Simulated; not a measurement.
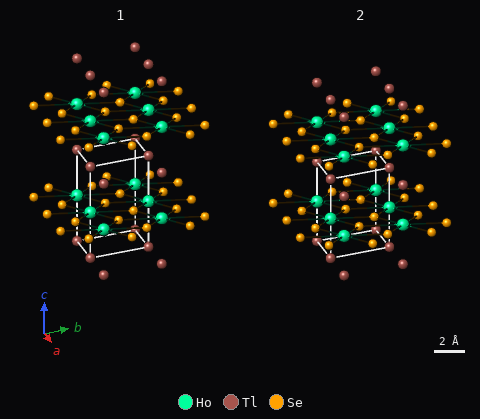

Two geometries of solid HoTlSe₂ (a generated structure, set up in P6/mmm) (coarse preliminary run), drawn at one scale. One is the start of a relaxation, the other its converged end. The picture is a ball-and-stick view of the cell of the calculation, repeated 2 × 1 × 2 with one cell outlined, seen slightly off an axis.

All numbers below come from an electronic-structure code, DFT PBE, scalar-relativistic, plane waves, PAW; 4f electrons in the core of a trivalent norm-conserving potential. Settings: plane-wave cutoff 690 eV; k-point mesh 6 × 6 × 4; occupations gaussian; smearing width 0.1 eV; no spin polarisation; cell and atoms relaxed; force threshold 0.04 eV/Å; at most 70 steps.

**Which of the two is the end point?**

Structure 1 is the relaxed one. The energy falls by 0.718 eV per cell of the calculation in 4 accepted moves (5 points after the start). All forces vanish by symmetry, so only the cell relaxes. Pressure: 2.86 GPa at the start and 0.03 GPa at the end. At 1 point the geometry stayed and the basis and grid were re-selected for the new cell (energy shift of 4.7 meV per cell of the calculation at most each time). No atom moves by more than 0.005 Å relative to the cell. The volume changes by +12.2 %, with a = b 5.200 → 5.132 Å (−1.3 %), c 5.492 → 6.330 Å (+15.3 %). Among the contacts that change: Ho–Tl 2.746 → 3.165 Å, Ho–Se 3.002 → 2.963 Å. The space group stays P6/mmm (No. 191).

Limits of the set-up: layers or molecules are held without a dispersion correction, so their spacing is unreliable.

The PBE cell relaxation behind this (4 atoms in its input) needed 74 s (wall time) on one thread of Arm Neoverse V1, with a peak memory of 0.54 GiB. Command: `dft run input.yaml --threads 1 --pin off --max-ram 2560MiB --backend cpu --events-out ev --progress --plain --runs-dir out`. The host was shared with other jobs. The program was a development build.
